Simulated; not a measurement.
# Molecular dynamics of C(110) slab, H on the bottom face (120 atoms), part 3 of 3

How do the atoms of C(110) slab, H on the bottom face (120 atoms) move, and what local order do they keep?

Kohn-Sham DFT, PBE+D4, PAW (set soft_2), plane waves.

The cell: 90 C and 30 H. The main run has no spin polarisation. Sampling is at Γ alone, for a cell whose shortest periodic width is 11 Å.

So far. Step 3 (Dynamics started at 300 K): Over the second half of 85 fs the temperature averages 1089 K with swings of 324 K r.m.s. The conserved energy stays within 0.21 meV/atom, peak to peak. From first frame to last C has the largest mean square displacement, 0.014 Å² at the end; the farthest move is 0.28 Å. The mean temperature of 1089 K lies well off the 300 K of the input, so the thermostat hasn't yet brought the run to equilibrium. The run spans 0.09 ps, too short for its means to be equilibrium values.

**5. Single point at the last frame**

The last frame is solved again with fuller output, to read the electronic structure of a thermally displaced geometry.

The input, input.yaml:

```yaml
crystal:
  lattice:
    - [12.61125, 0.0, 0.0]
    - [0.0, 10.701, 0.0]
    - [0.0, 0.0, 15.41223]
  atoms:
    - { symbol: C, position: [0.90047, 0.16544, 0.44672] }
    - { symbol: C, position: [0.99961, 0.08516, 0.44683] }
    - { symbol: C, position: [0.00217, 0.99974, 0.52846] }
    - { symbol: C, position: [0.89902, 0.25417, 0.52898] }
    - { symbol: C, position: [0.89714, 0.15523, 0.5927] }
    - { symbol: C, position: [0.99768, 0.09661, 0.5992] }
    - { symbol: C, position: [0.10217, 0.16836, 0.44729] }
    - { symbol: C, position: [0.20177, 0.08247, 0.44573] }
    - { symbol: C, position: [0.19832, 0.00317, 0.52955] }
    - { symbol: C, position: [0.10332, 0.25282, 0.52823] }
    - { symbol: C, position: [0.09904, 0.15803, 0.60722] }
    - { symbol: C, position: [0.1969, 0.09099, 0.60253] }
    - { symbol: C, position: [0.89936, 0.50099, 0.44588] }
    - { symbol: C, position: [0.00103, 0.41191, 0.4488] }
    - { symbol: C, position: [0.00085, 0.3234, 0.53164] }
    - { symbol: C, position: [0.89927, 0.58934, 0.52779] }
    - { symbol: C, position: [0.90111, 0.49087, 0.59946] }
    - { symbol: C, position: [0.99985, 0.42421, 0.60299] }
    - { symbol: C, position: [0.29832, 0.16978, 0.4444] }
    - { symbol: C, position: [0.39793, 0.08318, 0.44573] }
    - { symbol: C, position: [0.39769, 0.99885, 0.52859] }
    - { symbol: C, position: [0.30018, 0.2527, 0.5286] }
    - { symbol: C, position: [0.30246, 0.15831, 0.59902] }
    - { symbol: C, position: [0.40314, 0.09018, 0.60371] }
    - { symbol: C, position: [0.10051, 0.50141, 0.44924] }
    - { symbol: C, position: [0.20003, 0.41578, 0.44664] }
    - { symbol: C, position: [0.20192, 0.33337, 0.52923] }
    - { symbol: C, position: [0.09865, 0.58698, 0.53066] }
    - { symbol: C, position: [0.1021, 0.49532, 0.60198] }
    - { symbol: C, position: [0.20313, 0.43152, 0.59682] }
    - { symbol: C, position: [0.89993, 0.8341, 0.44847] }
    - { symbol: C, position: [0.00173, 0.74864, 0.44564] }
    - { symbol: C, position: [0.00058, 0.66582, 0.52814] }
    - { symbol: C, position: [0.89976, 0.91756, 0.52685] }
    - { symbol: C, position: [0.89961, 0.8271, 0.59605] }
    - { symbol: C, position: [0.99976, 0.76649, 0.59372] }
    - { symbol: C, position: [0.50085, 0.16823, 0.44517] }
    - { symbol: C, position: [0.59942, 0.08355, 0.44495] }
    - { symbol: C, position: [0.60111, 0.00214, 0.52933] }
    - { symbol: C, position: [0.50104, 0.24968, 0.52694] }
    - { symbol: C, position: [0.50272, 0.16443, 0.59654] }
    - { symbol: C, position: [0.59987, 0.09872, 0.59814] }
    - { symbol: C, position: [0.30126, 0.50241, 0.44862] }
    - { symbol: C, position: [0.39949, 0.42019, 0.44672] }
    - { symbol: C, position: [0.40201, 0.32797, 0.52491] }
    - { symbol: C, position: [0.29938, 0.58266, 0.53001] }
    - { symbol: C, position: [0.30218, 0.49053, 0.59803] }
    - { symbol: C, position: [0.40182, 0.42393, 0.59484] }
    - { symbol: C, position: [0.10075, 0.83396, 0.44595] }
    - { symbol: C, position: [0.20254, 0.75369, 0.44558] }
    - { symbol: C, position: [0.19735, 0.66656, 0.52795] }
    - { symbol: C, position: [0.09978, 0.92143, 0.52705] }
    - { symbol: C, position: [0.09931, 0.82899, 0.59771] }
    - { symbol: C, position: [0.19747, 0.76502, 0.60518] }
    - { symbol: C, position: [0.70143, 0.16876, 0.44657] }
    - { symbol: C, position: [0.79786, 0.08417, 0.44683] }
    - { symbol: C, position: [0.79965, 0.00362, 0.52924] }
    - { symbol: C, position: [0.69985, 0.24954, 0.52747] }
    - { symbol: C, position: [0.70003, 0.17049, 0.6002] }
    - { symbol: C, position: [0.80125, 0.09606, 0.59804] }
    - { symbol: C, position: [0.50146, 0.50047, 0.44715] }
    - { symbol: C, position: [0.59941, 0.41932, 0.44799] }
    - { symbol: C, position: [0.59914, 0.32873, 0.52633] }
    - { symbol: C, position: [0.50098, 0.58435, 0.52786] }
    - { symbol: C, position: [0.50036, 0.48766, 0.59991] }
    - { symbol: C, position: [0.59632, 0.42352, 0.59939] }
    - { symbol: C, position: [0.29899, 0.83608, 0.44778] }
    - { symbol: C, position: [0.39848, 0.7496, 0.44545] }
    - { symbol: C, position: [0.40101, 0.66717, 0.52893] }
    - { symbol: C, position: [0.3004, 0.92331, 0.53007] }
    - { symbol: C, position: [0.29992, 0.81835, 0.59919] }
    - { symbol: C, position: [0.40113, 0.75888, 0.59775] }
    - { symbol: C, position: [0.69901, 0.49918, 0.44516] }
    - { symbol: C, position: [0.7999, 0.41513, 0.44634] }
    - { symbol: C, position: [0.80002, 0.33442, 0.5272] }
    - { symbol: C, position: [0.69519, 0.58518, 0.53198] }
    - { symbol: C, position: [0.69702, 0.49341, 0.60528] }
    - { symbol: C, position: [0.79751, 0.43262, 0.6036] }
    [... 36 atom lines left out ...]
    - { symbol: H, position: [0.69675, 0.55719, 0.39097] }
    - { symbol: H, position: [0.79844, 0.35767, 0.38845] }
    - { symbol: H, position: [0.49945, 0.89151, 0.38727] }
    - { symbol: H, position: [0.6, 0.69288, 0.39061] }
    - { symbol: H, position: [0.69696, 0.89142, 0.39001] }
    - { symbol: H, position: [0.79995, 0.69629, 0.38937] }
kpoints:
  mp_grid: { grid: [1, 1, 1] }
hamiltonian:
  xc: pbe
  dispersion: d4
scf:
  occupations: { method: gaussian, width: 0.025 }
output:
  forces: true
  populations: true
  dos:
    method: { smearing: { sigma: 0.15 } }
    de: 0.1
    projected:
      site_lists:
        C: [C]
        H: [H]
        hydrogen: [90, 91, 92, 93, 94, 95, 96, 97, 98, 99, 100, 101, 102, 103, 104, 105, 106, 107, 108, 109, 110, 111, 112, 113, 114, 115, 116, 117, 118, 119]
  eigenvalues: true
  write_density: true
  write_potential: true
  volumetric_format: npy
```

Run with:

```sh
$ dft run input.yaml --threads 4 --pin off --max-ram 8192MiB --backend cpu --events-out ev --progress --plain --runs-dir out
```

Numbers of over 12 decimals in the logs are rounded to 6 here.

Output:

```text
[...]
Crystal: 120 atoms, lattice volume = 2079.926 Å³
Basis set: ecut = 420 eV, 40631 PW (Γ), exchange–correlation on 180×144×216 points (8 copies of the dense FFT grid, shifted against one another)
Bands: 315, of which v1, the nominal top of the filled ones, is band 195 counted from 1 (194 counted from 0)
Symmetry: 1 space group operations
[...]
k-points: 1
[...]
SCF iter   1: F=—  HF=-23023.607492 eV  |F-HF|=—  |Δ(HF+E_count)|=         —  Δρ=1.15e-2  dr2=1.07e1  ethr=1.77e-3  ⟨swp⟩=8.0  Hψ=1803  notcnv=0  defer=79
[...]
SCF iter  13: F=-23021.557800 eV  HF=-23021.557800 eV  |F-HF|=1.02e-8  |Δ(HF+E_count)|=   2.81e-7  Δρ=2.06e-6  dr2=8.26e-8  ethr=2.56e-11  ⟨swp⟩=38.0  Hψ=4051  notcnv=0
SCF 1 converged in 13 iterations: F = -23021.557800 eV  dr2 = 8.26e-8
[...]
WARN: The output density's exchange-correlation potential varies sharply where the density is thin. Do not read a vacuum level from v_tot or v_xc, or from such a field of the output density. On a cell that repeats whose density bears no net charge and no dipole along the vacuum's axis use v_es (v_loc + v_h of the components); [...]
SCF converged after 13 iterations
Free energy (F): -23021.557800 eV
[...]
Internal energy: -23021.557800 eV  (E = F + TS)
E sigma→0 (E₀):  -23021.557800 eV
Fermi energy:    0.788400 eV
[...]
--- Forces (eV/Å), atoms counted from 1 ---
  atom   1  C     -0.65929316    -0.76710038    -0.33504840
  atom   2  C      0.93350044     0.82815730    -0.34781288
  atom   3  C     -1.48100079    -0.98047528     0.08454831
  atom   4  C     -0.01299794     0.42468190     0.02056332
  atom   5  C      1.59743170     1.35990866     1.40490522
  atom   6  C      1.09445544    -1.24111759    -0.54825178
  atom   7  C     -0.45299279    -1.91038319     0.05093459
  atom   8  C     -0.85515433     4.33502414     2.48912738
  atom   9  C      1.04645750    -2.45700320    -0.02993426
  atom  10  C     -0.59098101    -0.41288776     2.04639777
  atom  11  C     -0.06168495     0.58512921    -1.73425840
  atom  12  C      1.31112027     1.41845434    -0.33336449
  atom  13  C      0.29798358    -1.67110855     0.13199890
  atom  14  C     -0.29524019     3.65474511     0.85934648
[...]
atom 119  H      0.06414364     0.74626950    -1.47866305
  atom 120  H      0.13938319    -1.19898773    -1.59116891
  max |Σ_I F_I| component: 6.42e-4 eV/Å
--- Band table (eV) ---
[...]
--- Löwdin populations: 120 sites ---
  site symbol       q [e]
     0      C      4.1260
     1      C      4.1217
     2      C      3.9595
[...]
119      H      0.8175
  spilling = 0.007489 (of n_electrons = 390.000000)
```

Elapsed: 59 s, on 4 threads of Arm Neoverse N1, shared host; peak memory 2.1 GiB.

The program notes that the exchange-correlation potential is rough where the density is thin.

Numbers from this run:

- free energy: -23021.5578 eV
- free energy per atom: -191.8463 eV/atom
- SCF cycles: 13
- r.m.s. force component: 1.324 eV/Å
- longest force: 5.267 eV/Å
- Fermi energy: 0.7884 eV
- gap (highest filled to lowest empty level): 0.7915 eV
- spilling of the projection: 0.007489

Neighbours are counted within 1.85 Å (C-C), 1.34 Å (C-H), the cutoffs taken from the dynamics.

Length of the force by element and coordination:

```csv
element,coordination,atoms,mean length of the force (eV/Å),spread,least,most
C,all,90,2.32,1.09,0.300,5.27
C,3,30,1.92,0.954,0.300,4.81
C,4,60,2.51,1.10,0.425,5.27
H,all,30,0.956,0.671,0.157,3.12
```

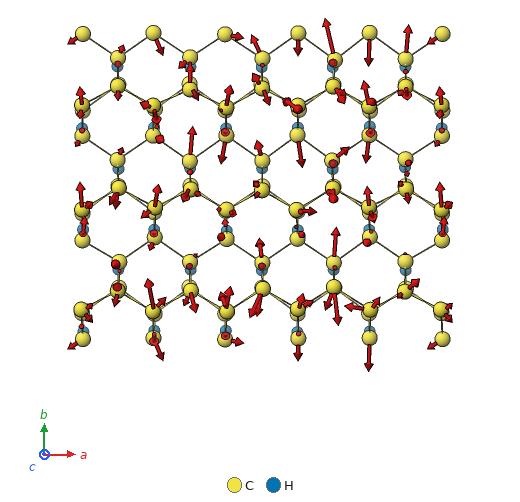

Forces as arrows; the longest in the cell is 5.27 eV/Å. Some periodic images of atoms are drawn too.

Löwdin charges by element and coordination (they lack the spilled electrons, 0.024 e an atom on average):

```csv
element,coordination,atoms,mean charge (e),spread,least,most
C,all,90,-0.0234,0.0795,-0.149,0.0739
C,3,30,0.0204,0.0295,-0.0349,0.0739
C,4,60,-0.0452,0.0873,-0.149,0.0549
H,all,30,0.167,0.01,0.148,0.190
```

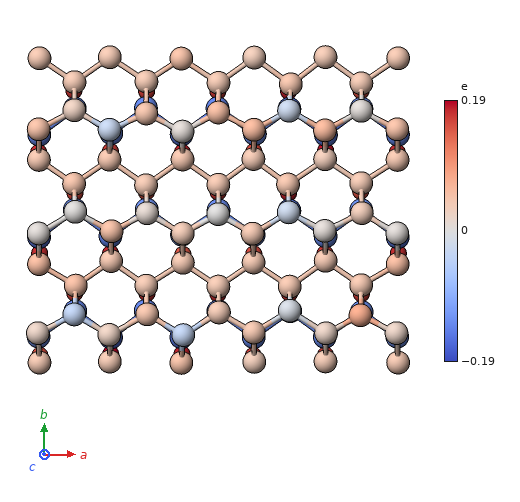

Atoms coloured by Löwdin charge. Some periodic images of atoms are drawn too.

By region:

```csv
region,atoms,mean length of the force (eV/Å)
slab,90,2.32
hydrogen,30,0.956
```

States in the cell by windows of 1 eV, zero at the Fermi level; the larger projections on atomic orbitals stand beside the total:

```csv
from (eV),to (eV),total,C p,C s,H s,hydrogen
-14,-13,8.6,4.8,3.5,0.2,0.2
-13,-12,15.7,9.7,5.0,0.8,0.8
-12,-11,26.2,14.0,9.0,2.9,2.9
-11,-10,18.7,13.1,4.5,0.9,0.9
-10,-9,18.6,14.4,2.3,1.8,1.8
-9,-8,28.8,23.4,2.9,2.3,2.3
-8,-7,22.2,17.4,1.9,2.7,2.7
-7,-6,43.0,37.3,2.4,3.0,3.0
-6,-5,41.1,36.4,1.8,2.8,2.8
-5,-4,33.0,29.3,1.2,2.4,2.4
-4,-3,17.4,15.9,0.4,1.1,1.1
-3,-2,1.4,1.4,0.0,0.0,0.0
-2,-1,10.9,10.1,0.6,0.1,0.1
-1,0,21.0,19.6,1.0,0.2,0.2
0,1,15.0,12.8,1.4,0.5,0.5
1,2,11.0,7.6,1.0,1.0,1.0
2,3,11.6,6.1,0.7,1.6,1.6
3,4,12.2,1.6,0.9,2.3,2.3
4,5,13.8,2.7,1.9,1.2,1.2
```

Between -22 and -14 eV lie 83 more states.

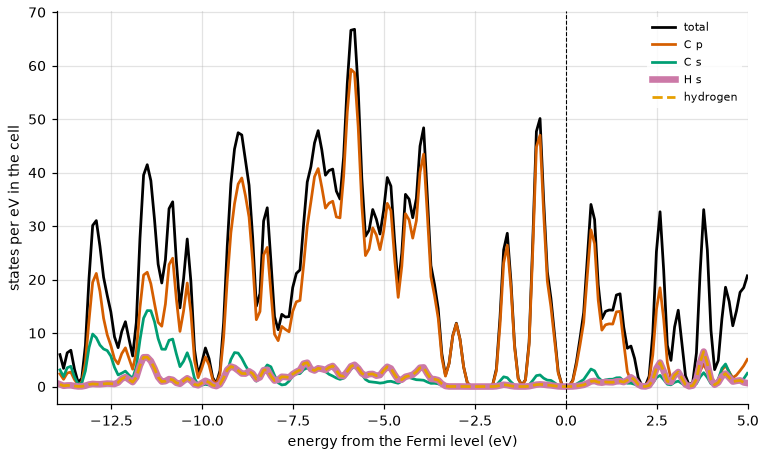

Total and projected density of states, with the broadening of the input.

The levels nearest the highest filled one (over half full), pooled over k-points and spins:

```csv
level less the highest filled one (eV),occupation
-0.344,2
-0.281,2
-0.27,2
-0.231,2
-0.0427,2
0,2
0.791,0
0.984,0
1.06,0
1.09,0
1.11,0
1.20,0
```

Planar average of the electrostatic potential energy along the normal, with the Fermi level as zero, after a running mean with a triangular window 4 Å wide at its base:

```csv
height (Å),potential energy (eV)
0.0,3.82
0.6,3.66
1.3,3.45
1.9,3.29
2.4,3.13
3.0,2.96
3.7,2.68
4.3,2.10
4.9,0.77
5.6,-2.34
6.1,-5.42
6.7,-8.63
7.3,-10.69
8.0,-12.01
8.6,-11.06
9.1,-8.62
9.7,-4.92
10.4,0.14
11.0,2.86
11.6,4.35
12.3,4.64
12.8,4.53
13.4,4.38
14.0,4.22
14.7,4.02
15.3,3.86
```

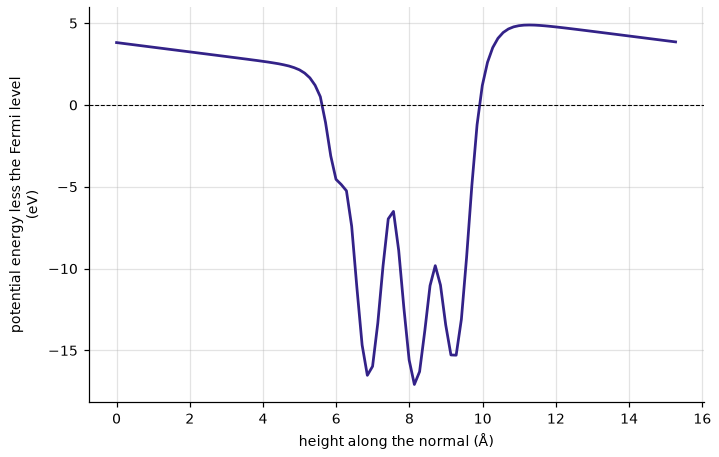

Planar average of the electrostatic potential energy; the dashed line is the Fermi level.

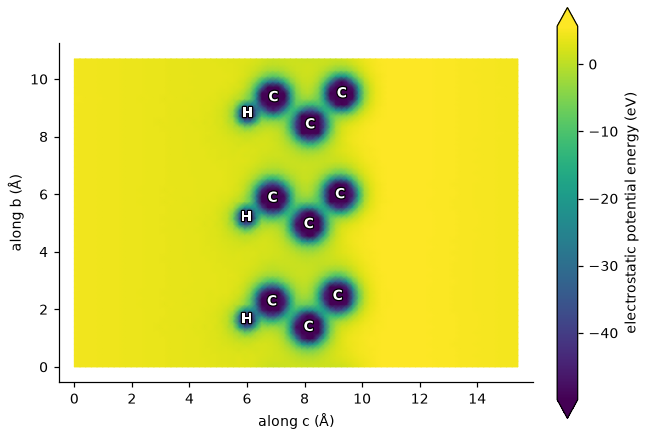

Electrostatic potential energy in the cb plane at fractional x = 0.001, with atoms of C and H within 0.2 Å of it. With pseudopotentials it is smooth inside the atoms' cores, unlike the true potential. The map starts off the cell's origin, so that atoms lie inside it.

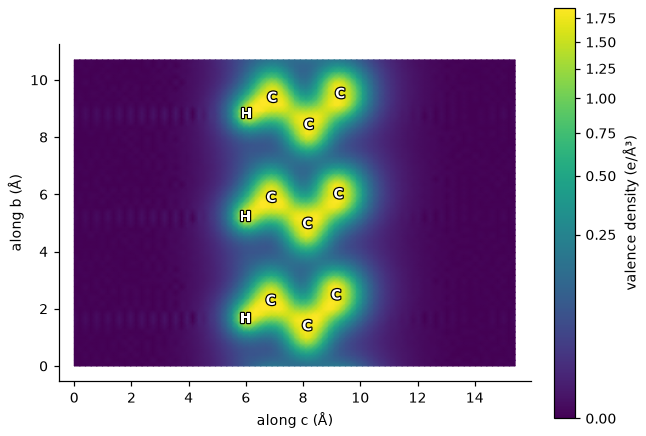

Valence density in the cb plane at fractional x = 0.001, with atoms of C and H within 0.2 Å of it. It is the smooth field of the valence electrons, not physical close to the nuclei. The map starts off the cell's origin, so that atoms lie inside it. The colour scale is stretched toward low values.

Mean Löwdin charges: C -0.02, H +0.17 e (they miss 0.75 % of the electrons, so they add up to more than the cell's charge). Charges this small depend on the projection, at times even in sign. The largest share in the top eV of filled states is C p (94 % of the projected weight), and in the lowest eV of empty states C p (86 % of the projected weight). The potential slopes across the vacuum by 0.28 eV/Å: the slab bears a dipole, and with periodic images along the normal there is no flat vacuum level to read.

A closer look about C8, whose charge lies farthest from its element's mean: 8 atoms, nearest first, numbered in the order of the input, with positions taken from that point.

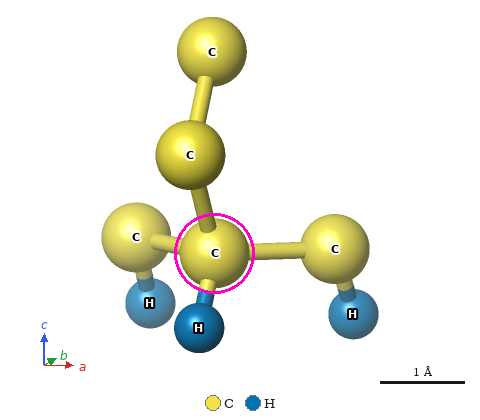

The atoms of the table, within 2.4 Å (arrows a, b, c point along x, y, z); some may hide others; the central atom is ringed.

```csv
atom,x,y,z,distance (Å),bonds,Löwdin charge (e),Fx,Fy,Fz (eV/Å)
C8,0.00,0.00,0.00,0.00,4,-0.15,-0.86,4.34,2.49
H94,-0.01,-0.59,-0.83,1.01,1,0.19,-0.04,-1.78,-2.56
C19,1.22,0.93,-0.02,1.53,4,-0.13,0.74,-2.93,1.44
C9,-0.04,-0.85,1.29,1.55,4,0.04,1.05,-2.46,-0.03
C7,-1.26,0.92,0.02,1.56,4,-0.13,-0.45,-1.91,0.05
H97,1.26,1.55,-0.88,2.19,1,0.17,-0.18,0.44,-0.89
H93,-1.28,1.56,-0.85,2.19,1,0.16,0.07,-0.10,-0.32
C12,-0.06,0.09,2.42,2.42,3,0.02,1.31,1.42,-0.33
```

The column of bonds counts only the pairs C-C within 1.85 Å, C-H within 1.34 Å; other neighbours, such as metal atoms beside each other in a compound, aren't counted, and periodic images can show an atom twice.

**6. Outcome**

```json
{
  "mean temperature, second half": "1089 K",
  "temperature swing, second half": "324.3 K",
  "slope of the conserved energy against time, by least squares": "-0.7356 meV/atom/ps",
  "free energy per atom": "-191.8463 eV/atom",
  "r.m.s. force component": "1.324 eV/Å",
  "gap (highest filled to lowest empty level)": "0.7915 eV",
  "wall time of the 3 DFT runs": "48 min"
}
```

In words: Over the second half of 85 fs the temperature averages 1089 K with swings of 324 K r.m.s. The conserved energy stays within 0.21 meV/atom, peak to peak. The mean temperature of 1089 K lies well off the 300 K of the input, so the thermostat hasn't yet brought the run to equilibrium. The run spans 0.09 ps, too short for its means to be equilibrium values. With the cutoffs above, 67 % of C atoms have 4 and all H atoms have 1 bonded neighbour. The highest filled and lowest empty levels differ by 0.791 eV at Γ alone; the mesh holds the band edges only if they fold onto it, so the gap at this level can be narrower or closed, and states at the surface or the caps may set it.

**Limits.** The slab bears a dipole and has periodic images along its normal, so a spurious field crosses the vacuum.

[Logs are printed without paths, hosts, clocks, repeated set-up lines and the standing remarks that a program may print on its own settings, such as how far it seeks lower states.]

[Hosts, paths, dates, database ids (printed as entryN), source tags and the programs' standing remarks are cut or masked in the printed files.]
